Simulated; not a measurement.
# Bond angles in amorphous carbon

Amorphous carbon at 2.86 g/cm³. 214 atoms were melted at 5500 K with Tersoff's potential (1989) and cooled to 700 K at 100 K/ps. After that cell and atoms were relaxed with revPBE, which took the density from 2.95 to 2.86 g/cm³.

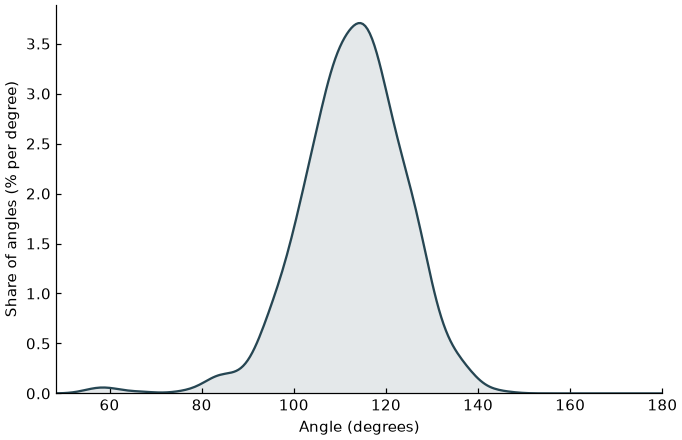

The C–C–C angles average 112.7° with a standard deviation of 11.3°; 54 % of the atoms have three neighbours and 46 % four. The curve is smoothed by 3°.

Values given without a source come from calculations.

Measured cost: 20 min on 4 threads of Arm Neoverse V1, shared host (cell relaxation, revPBE, C, 214 atoms, k-mesh 1×1×1, cutoff 420 eV).
